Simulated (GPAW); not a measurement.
# Bands of HgBr₂ along high-symmetry lines

A single layer of HgBr₂ with a hexagonal cell, 3.5 Å from its lowest to its highest nuclei, with a = 3.979 Å in the plane. The plot shows bands taken from a PBE calculation by GPAW (a plane-wave cutoff of 450 eV). Dots are the computed points. Zero is the top of the valence band.

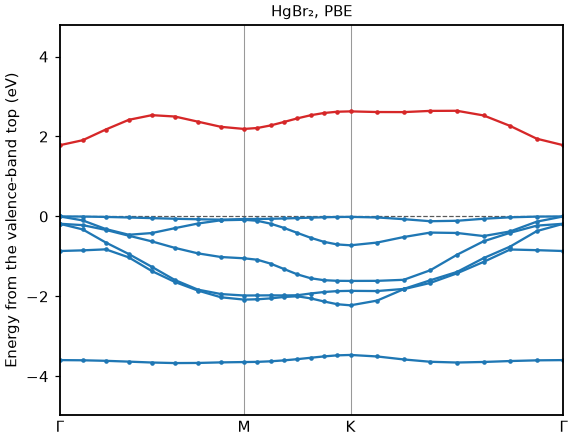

Both band edges lie at Γ on this path. The gap is 1.78 eV and direct on this path, to within 0.01 eV. Another maximum, at K, lies only 12 meV lower. The top valence bands (5 of them) reach down to −2.2 eV. A gap of 1.2 eV parts them from the next set. PBE as a rule gives too small a gap, so the measured one is probably larger. Spin–orbit coupling is left out.

Wall times in the study that this comes from, which may hold more runs than are used here (GPAW, PBE, HgBr2, 3 atoms, cutoff 450 eV), all on 4 MPI ranks of Arm Neoverse V1, shared host:

| run | k-mesh | wall time |
| --- | --- | --- |
| SCF | 9×9×1 | 8.9 s |
| bands | – | 14 s |

Each time is that of one step. Some steps read the files of earlier runs, which need not all be listed here.
